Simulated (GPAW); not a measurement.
# An H-terminated Ge(111) film of 14 planes: surface electronic structure, part 2 of 3

Wanted: the bands by layer, the work function or ionisation potential, and valence spectra of an H-terminated Ge(111) film of 14 planes.

GPAW 26.7.0; DFT, PBEsol, PAW datasets of GPAW, plane waves, scalar-relativistic.

So far, gap on the k-mesh (eV): step 2 (relaxation) 0.249.

**3. Layer-resolved bands, DOS and potential**

This is the main run. States are solved along the surface zone's path and weighed by where they lie along the normal, since photoemission sees the top layers.

File run.py:

```python
import json
import numpy as np
from ase import Atoms
from ase.parallel import paropen
from gpaw import GPAW, PW, FermiDirac, Mixer, MixerDif, setup_paths

setup_paths.insert(0, '.')
atoms = Atoms(['H', 'Ge', 'Ge', 'Ge', 'Ge', 'Ge', 'Ge', 'Ge', 'Ge', 'Ge', 'Ge', 'Ge', 'Ge', 'Ge', 'Ge', 'H'],
              cell=[[4.00081, 0.0, 0.0], [2.000405, 3.464803, 0.0], [0.0, 0.0, 37.516549]],
              scaled_positions=[[0.0, 0.0, 0.813355], [-0.0, -0.0, 0.771618], [0.666666, 0.666666, 0.750656], [0.666666, 0.666666, 0.685367], [0.333333, 0.333333, 0.663412], [0.333333, 0.333333, 0.597956], [0.0, 0.0, 0.576188], [0.0, 0.0, 0.510884], [0.666667, 0.666667, 0.489116], [0.666667, 0.666667, 0.423812], [0.333333, 0.333333, 0.402044], [0.333334, 0.333334, 0.336588], [0.0, 0.0, 0.314633], [0.0, 0.0, 0.249344], [0.666667, 0.666667, 0.228382], [0.666667, 0.666667, 0.186645]],
              pbc=(True, True, True))
params = dict(mode=PW(500),
              xc='PBEsol',
              kpts={'size': (6, 6, 1), 'gamma': True},
              occupations=FermiDirac(0.02),
              nbands=-20,
              maxiter=200,
              txt='gs.txt',
              mixer=Mixer(0.05, 8, 80))
atoms.calc = calc = GPAW(**params)
atoms.get_potential_energy()
ef = calc.get_fermi_level()
nk, ns = len(calc.get_ibz_k_points()), calc.get_number_of_spins()
out = dict(free=atoms.get_potential_energy(force_consistent=True), ef=ef, nel=calc.get_number_of_electrons(), cell=atoms.cell[:], frac=atoms.get_scaled_positions(wrap=False),
           eig=[[calc.get_eigenvalues(k, s) for k in range(nk)] for s in range(ns)], forces=atoms.get_forces(apply_constraint=False))
out['v'] = calc.get_electrostatic_potential().mean(axis=(0, 1))
out['site_potential'] = calc.get_atomic_electrostatic_potentials()
dos = calc.dos(shift_fermi_level=False)
e = ef + np.arange(-30, 12, 0.05)
out['e'], out['dos'] = e - ef, dos.raw_dos(e, width=0.12)
kpts = [[-0.333333, 0.333333, 0.0], [-0.375, 0.3125, 0.0], [-0.416667, 0.291667, 0.0], [-0.458333, 0.270833, 0.0], ..., [-0.354167, 0.291667, 0.0]]  # list cut here
bands = calc.fixed_density(kpts=kpts, symmetry='off', txt='bands.txt', convergence={'bands': -5})
out['band_e'] = [[bands.get_eigenvalues(k, s) for k in range(len(kpts))] for s in range(ns)]
bands.write('bands.gpw', mode='all')
with paropen('out.json', 'w') as f:
    json.dump(out, f, default=lambda a: a.tolist())
```

Command:

```
$ gpaw-setup -f PBEsol H > setup.log
$ gpaw-setup -f PBEsol Ge > setup.log
$ OMP_NUM_THREADS=1 mpirun -n 2 gpaw python run.py > run.log
```

Numbers of over 12 decimals in the logs are rounded to 6 here.

The log of the run:

```text
__  _  _
 | _ |_)|_||  |
 |__||  | ||/\| - 26.7.0

units:  Angstrom and eV
cores:  2
OpenMP: True

Versions:

Paths:
        _gpaw.cpython-312-x86_64-linux-gnu.so

Git-hashes:

OMP_NUM_THREADS: 1

Environment variables:
  GPAW_CPUPY:          False
  GPAW_DEBUG:          False
  GPAW_MPI_BACKEND:    cgpaw
  GPAW_MPI_OPTIONS:    None
  GPAW_NO_C_EXTENSION: False
  GPAW_NO_GPU_MPI:     False
  GPAW_TRACE:          False
  GPAW_USE_GPUS:       False

Input parameters:
  mode=PW(ecut=500.0),
  kpts=MonkhorstPack(size=(6, 6, 1), gamma=True),
  maxiter=200,
  mixer=Pulay(name='pulay', nmaxold=8, beta=0.05, weight=80, sigma=0.015, g_ss=None),
  nbands=-20,
  occupations=Occupations(name='fermi-dirac', width=0.02, fixmagmom=False),
  xc=XC(name='PBEsol')

Diagonalizing LCAO Hamiltonian
Converting LCAO to pw mode

       H

       Ge          Ge

                   Ge
             Ge

             Ge

       Ge

       Ge          Ge

                   Ge

             Ge

             Ge
       Ge

       Ge          Ge

                   H

Atoms  # Å, Bohr magnetons
|    | symbol |        x |        y |         z |    initial magnetic moments |
|----|--------|----------|----------|-----------|-----------------------------|
|  0 |      H | 0.000000 | 0.000000 | 30.514273 | ( 0.0000,  0.0000,  0.0000) |
|  1 |     Ge | 0.000000 | 0.000000 | 28.948445 | ( 0.0000,  0.0000,  0.0000) |
|  2 |     Ge | 4.000806 | 2.309866 | 28.162023 | ( 0.0000,  0.0000,  0.0000) |
|  3 |     Ge | 4.000806 | 2.309866 | 25.712605 | ( 0.0000,  0.0000,  0.0000) |
|  4 |     Ge | 2.000403 | 1.154933 | 24.888929 | ( 0.0000,  0.0000,  0.0000) |
|  5 |     Ge | 2.000403 | 1.154933 | 22.433246 | ( 0.0000,  0.0000,  0.0000) |
|  6 |     Ge | 0.000000 | 0.000000 | 21.616585 | ( 0.0000,  0.0000,  0.0000) |
|  7 |     Ge | 0.000000 | 0.000000 | 19.166605 | ( 0.0000,  0.0000,  0.0000) |
|  8 |     Ge | 4.000812 | 2.309870 | 18.349944 | ( 0.0000,  0.0000,  0.0000) |
|  9 |     Ge | 4.000812 | 2.309870 | 15.899964 | ( 0.0000,  0.0000,  0.0000) |
| 10 |     Ge | 2.000403 | 1.154933 | 15.083303 | ( 0.0000,  0.0000,  0.0000) |
| 11 |     Ge | 2.000409 | 1.154937 | 12.627620 | ( 0.0000,  0.0000,  0.0000) |
| 12 |     Ge | 0.000000 | 0.000000 | 11.803944 | ( 0.0000,  0.0000,  0.0000) |
| 13 |     Ge | 0.000000 | 0.000000 |  9.354526 | ( 0.0000,  0.0000,  0.0000) |
| 14 |     Ge | 4.000812 | 2.309870 |  8.568104 | ( 0.0000,  0.0000,  0.0000) |
| 15 |      H | 4.000812 | 2.309870 |  7.002276 | ( 0.0000,  0.0000,  0.0000) |

Unit cell  # Å
| periodic |        x |        y |         z |   lengths |    angles |
|----------|----------|----------|-----------|-----------|-----------|
|      yes | 4.000810 | 0.000000 |  0.000000 |  4.000810 | 90.000000 |
|      yes | 2.000405 | 3.464803 |  0.000000 |  4.000810 | 90.000000 |
|      yes | 0.000000 | 0.000000 | 37.516549 | 37.516549 | 59.999999 |

Number of symmetries: 1
Symmetry operations  # r_c * U_cc + t_c -> r_c
|   | kind |            matrix            |
|---|------|------------------------------|
| 0 |  E   |  1, 0, 0,  0, 1, 0,  0, 0, 1 |

BZ-sampling:
  Number of BZ points: 36
  Number of IBZ points: 20

  Monkhorst-Pack size: [6, 6, 1]
  Monkhorst-Pack shift: [0.083333, 0.083333, 0.0]

K-points  # in reciprocal-cell coordinates
|     |                                coordinates |     weight |
|-----|--------------------------------------------|------------|
|   0 | (  0.00000000,   0.00000000,   0.00000000) | 0.02777778 |
|   1 | (  0.00000000,   0.16666667,   0.00000000) | 0.05555556 |
|   2 | (  0.00000000,   0.33333333,   0.00000000) | 0.05555556 |
|   3 | (  0.00000000,   0.50000000,   0.00000000) | 0.02777778 |
|   4 | (  0.16666667,  -0.33333333,   0.00000000) | 0.05555556 |
|   5 | (  0.16666667,  -0.16666667,   0.00000000) | 0.05555556 |
|   6 | (  0.16666667,   0.00000000,   0.00000000) | 0.05555556 |
|   7 | (  0.16666667,   0.16666667,   0.00000000) | 0.05555556 |
|   8 | (  0.16666667,   0.33333333,   0.00000000) | 0.05555556 |
|   9 | (  0.16666667,   0.50000000,   0.00000000) | 0.05555556 |
| ... |                                            |            |
|  19 | (  0.50000000,   0.50000000,   0.00000000) | 0.02777778 |

Plane wave coefficients: 13331
Cutoff: 500.0 eV

Spin-components: 1 (collinear spins)
Bands:           49
Projectors:      76
Spin-degeneracy: 2
Datatype:        complex128

  Storage: CPU
  Wave functions: 209_030_080 bytes (104_515_040 per core)
  Projectors: 140_775_360 bytes (70_387_680 per core)

Parallelization:
  kpt:    2
  domain: 1
  band:   1

Density:
  Valence electrons: 58.0
  Components: 1
  Grid points: [ 21  21 196]
  Charge: 0.0  # |e|

Potential:
  Grid points: [ 21  21 196]

species:
  H:
    name:    Hydrogen
    Z:       1.0
    valence: 1
    core:    0
    charge:  0.0  # [|e|]
    compensation charges:
      type: gauss
      rc: 0.15  # [Å]
      lmax: 2
    cutoffs:
      filter: 0.85  # [Å]
      core: 0.53  # [Å]
    projectors
    | kind |    occ | energy [eV] | rcut [Å] |
    |------|--------|-------------|----------|
    |   1s |  1.000 |      -6.334 |    0.476 |
    |    s |        |      20.878 |    0.476 |
    |    p |        |       0.000 |    0.476 |

    Using partial waves for H as LCAO basis

  Ge:
    name:    Germanium
    Z:       32.0
    valence: 4
    core:    28
    charge:  0.0  # [|e|]
    compensation charges:
      type: gauss
      rc: 0.32  # [Å]
      lmax: 2
    cutoffs:
      filter: 1.77  # [Å]
      core: 3.42  # [Å]
    projectors
    | kind |    occ | energy [eV] | rcut [Å] |
    |------|--------|-------------|----------|
    |   4s |  2.000 |     -11.738 |    1.005 |
    |   4p |  2.000 |      -3.898 |    1.005 |
    |    s |        |      15.473 |    1.005 |
    |    p |        |      23.314 |    1.005 |
    |    d |        |       0.000 |    1.005 |

    Using partial waves for Ge as LCAO basis

Reference energy: -798805.127960  # eV

eigensolver:
  PPCG
  Converge bands: occupied
  niter=2

density mixing:
  Pulay-Mixer
  Linear mixing parameters: 0.05
  Old densities: 8
  Fourier metric: weight=80, sigma=0.015

occupation numbers:
  Fermi-Dirac:
    width: 0.0200  # eV

poisson solver:
  ecut: 4000.0  # eV

xc functional:
  name: PBEsol with 2 nearest neighbor stencil

Initialization done in: 5.407 s

convergence criteria:
- Maximum [total energy] change in last 3 cyles: 0.0005 eV / valence electron
- Maximum integral of absolute [dens]ity change: 0.0001 electrons / valence electron
- Maximum integral of absolute [eigenst]ate change: 4e-08 eV^2 / valence electron
maximum number of iterations: 200

SCF iterations
|iter     |     time |      energy | eigst |  dens |
|---------|----------|-------------|-------|-------|
|iter:   1|          |  -75.799181 | -0.28 |       |
|iter:   2|          |  -75.755361 | -1.99 | -0.88 |
|iter:   3|          |  -75.241840 | -2.55 | -0.90 |
|iter:   4|          |  -75.002674 | -2.31 | -1.08 |
|iter:   5|          |  -74.976948 | -3.24 | -1.64 |
|iter:   6|          |  -74.974531c| -3.78 | -1.75 |
|iter:   7|          |  -74.965269c| -3.85 | -1.98 |
|iter:   8|          |  -74.965655c| -4.24 | -1.96 |
|iter:   9|          |  -74.962900c| -4.52 | -2.35 |
|iter:  10|          |  -74.962671c| -5.54 | -2.75 |
|iter:  11|          |  -74.962450c| -5.33 | -2.87 |
|iter:  12|          |  -74.962448c| -6.61 | -3.45 |
|iter:  13|          |  -74.962451c| -6.98 | -3.51 |
|iter:  14|          |  -74.962452c| -7.49c| -3.76 |
|iter:  15|          |  -74.962453c| -7.85c| -3.90 |
|iter:  16|          |  -74.962454c| -7.77c| -4.00c|

Converged in 16 steps
SCF loop duration: 180.040 s (11.253 s/step)
Energy contributions relative to reference atoms: (reference = -798805.127960)

Energy contributions:
  Kinetic:         179.065588
  Coulomb:        -162.928356
  Zero:              0.007891
  External:          0.000000
  Xc:              -91.107554
  Entropy:          -0.000045
  Spinorbit:         0.000000
  ----------------------------
  Free energy:     -74.962476
  Extrapolated:    -74.962454

dipole moment: (-99.487712, -57.439256, 0.016350)  # |e|*Ang

Fermi level: 2.058
Eigenvalues  # (at kpt = [0.000, 0.000, 0.000])
| band index |      eig [eV] | occ [0-2] |
|------------|---------------|-----------|
|          0 |       -10.722 |     2.000 |
|        ... |               |           |
|         21 |         1.160 |     2.000 |
|         22 |         1.308 |     2.000 |
|         23 |         1.444 |     2.000 |
|         24 |         1.444 |     2.000 |
|         25 |         1.724 |     2.000 |
|         26 |         1.724 |     2.000 |
|         27 |         1.926 |     1.997 |
|         28 |         1.926 |     1.997 |
|         29 |         2.175 |     0.006 |
|         30 |         2.285 |     0.000 |
|         31 |         2.383 |     0.000 |
|         32 |         2.461 |     0.000 |
|         33 |         2.634 |     0.000 |
|         34 |         2.873 |     0.000 |
|         35 |         2.935 |     0.000 |
|         36 |         4.554 |     0.000 |
|        ... |               |           |
|         48 |         5.725 |     0.000 |

Gap: 0.249 eV
Transition (v -> c):
  (s=0, k=0, n=28, [0.00, 0.00, 0.00]) -> (s=0, k=0, n=29, [0.00, 0.00, 0.00])
No difference between direct/indirect transitions

Forces  # eV/Ang
|        x |        y |        z |
|----------|----------|----------|
|  0.00000 |  0.00000 |  0.00878 |  # H    0
| -0.00005 | -0.00003 | -0.01588 |  # Ge   1
|  0.00004 |  0.00002 | -0.00700 |  # Ge   2
|  0.00001 |  0.00001 | -0.00140 |  # Ge   3
| -0.00003 | -0.00002 |  0.01590 |  # Ge   4
|  0.00001 |  0.00001 |  0.03556 |  # Ge   5
| -0.00002 | -0.00001 |  0.02516 |  # Ge   6
|  0.00002 |  0.00001 | -0.01857 |  # Ge   7
| -0.00002 | -0.00001 |  0.01858 |  # Ge   8
| -0.00004 | -0.00002 | -0.02516 |  # Ge   9
|  0.00006 |  0.00003 | -0.03556 |  # Ge  10
| -0.00004 | -0.00002 | -0.01590 |  # Ge  11
|  0.00005 |  0.00003 |  0.00140 |  # Ge  12
|  0.00003 |  0.00002 |  0.00700 |  # Ge  13
| -0.00002 | -0.00001 |  0.01588 |  # Ge  14
| -0.00000 | -0.00000 | -0.00878 |  # H   15

Force computation time: 1.986  # s

timing:  # [seconds]
  Total:  636.558  # ━━━━━━━━━━━━━━━━━━━━━━━━━━━━━━━━━━━━━━━━━━━━━━━━━━━━━━━━
  Init:     5.002  # ╸
  SCF:    180.040  # ━━━━━━━━━━━━━━━━
  Forces:   1.986  #

Max RSS: 868.031  # MiB
```

Run time: 11 min. Hardware: 2 MPI ranks of Intel Xeon at 2.80GHz (Skylake/Cascade Lake), shared host; 21 min of CPU time.

Numbers from this step:

```yaml
fermi_energy: 2.058 eV
gap_on_the_k_mesh: 0.2488 eV
ionisation_potential_upper_face: 4.263 eV
upper_vacuum_level_less_the_lowest_empty_level_kohn_sham_affinity: 4.014 eV
ionisation_potential_lower_face: 4.263 eV
```

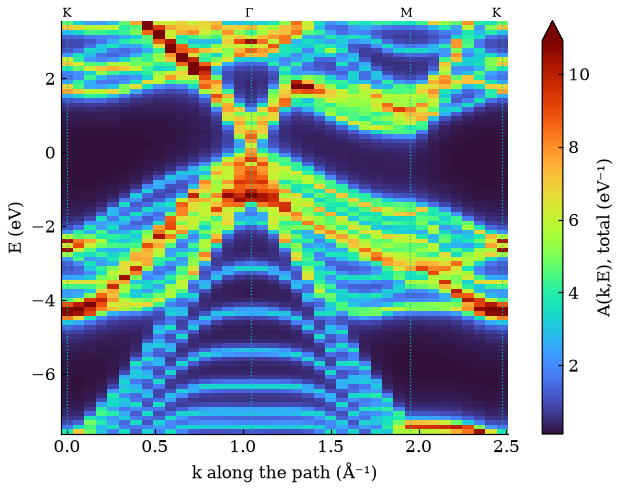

A(k,E), total over k along the path and E. Zero: valence-band maximum.

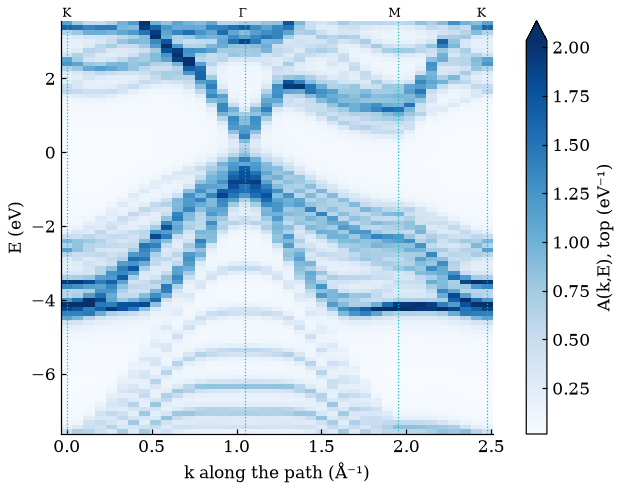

A(k,E), top over k along the path and E. Zero: valence-band maximum.

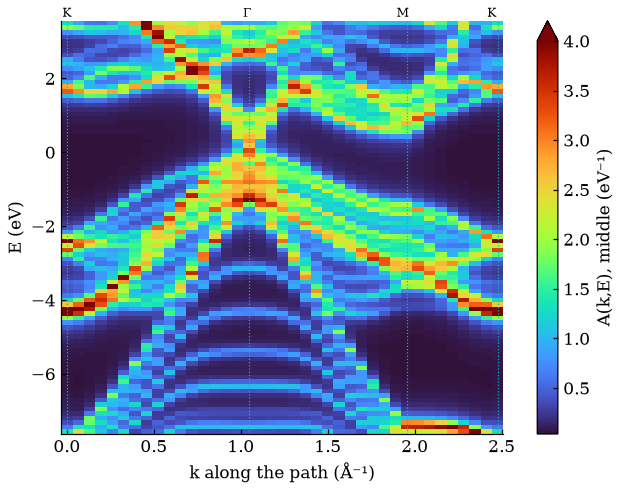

A(k,E), middle over k along the path and E. Zero: valence-band maximum.

Peaks of A(k,E) at the labelled points: for each region the eleven nearest the zero at most, each over 6 % of that point's highest, and the highest may be left out; weight and spread sum the levels within three half widths or 0.3 eV, so near peaks share levels. Peaks of the spectral function, the first 40 of 87 rows:

```
point  weight on  E (eV)  A (1/eV)  weight near the peak  rms spread of levels (eV)
    K      total   -4.27     12.23                     7                      0.129
    K      total   -3.55     7.011                     2                          0
    K      total   -2.67      10.7                     6                      0.145
    K      total   -2.39     10.66                     6                      0.145
    K      total    1.71     9.406                     3                       0.02
    K      total    2.45     7.992                     3                      0.059
    K      total    3.39     7.193                     3                      0.098
    K        top   -4.15     2.463                 0.991                      0.084
    K        top   -3.55     2.218                 0.661                          0
    K        top   -2.67     1.173                 0.585                      0.144
    K        top   -2.39      0.96                 0.585                      0.144
    K        top    1.71     0.704                 0.216                      0.021
    K        top    2.45     1.452                 0.539                      0.057
    K        top    3.39     1.635                 0.724                      0.101
    K     middle   -4.29     5.299                 2.319                      0.095
    K     middle   -3.55     0.546                 0.104                          0
    K     middle   -2.67     3.433                 2.154                      0.144
    K     middle   -2.39     4.193                 2.154                      0.144
    K     middle    1.71     3.946                 1.278                       0.02
    K     middle    2.45      1.19                 0.447                      0.061
    K     middle    3.39     1.914                 0.832                        0.1
    Γ      total   -1.87     3.793                     1                          0
    Γ      total   -1.19     11.51                     6                      0.119
    Γ      total   -1.01     10.48                     8                      0.196
    Γ      total   -0.77     10.13                     7                        0.2
    Γ      total   -0.49     9.953                     7                      0.218
    Γ      total   -0.19     9.391                     6                      0.198
    Γ      total   -0.01     9.324                     5                      0.167
    Γ      total    0.45     8.748                     5                      0.156
    Γ      total    0.69     6.061                     4                      0.188
    Γ      total    0.97     6.904                     3                       0.13
    Γ      total    2.73     9.145                     4                       0.14
    Γ        top   -3.13     0.528                 0.158                          0
    Γ        top   -1.87     0.626                 0.174                          0
    Γ        top   -0.99     1.775                 1.111                      0.172
    Γ        top   -0.77     2.104                 1.467                      0.198
    Γ        top   -0.49     2.008                 1.409                      0.212
    Γ        top   -0.21     1.446                  0.89                       0.18
    Γ        top    0.45     1.495                 0.784                      0.145
    Γ        top    0.69     1.206                 0.773                      0.183
```

(Part 2 of 3 ends here.)

[Logs are printed without paths, hosts, clocks, repeated set-up lines and the standing remarks that a program may print on its own settings, such as how far it seeks lower states.]

[Hosts, paths, dates, database ids (printed as entryN), source tags and the programs' standing remarks are cut or masked in the printed files.]

[Maps of the electrostatic potential energy from the unnamed code leave out the sawtooth potential of an applied field or a dipole correction, so their vacuum need not be flat; work functions include it.]
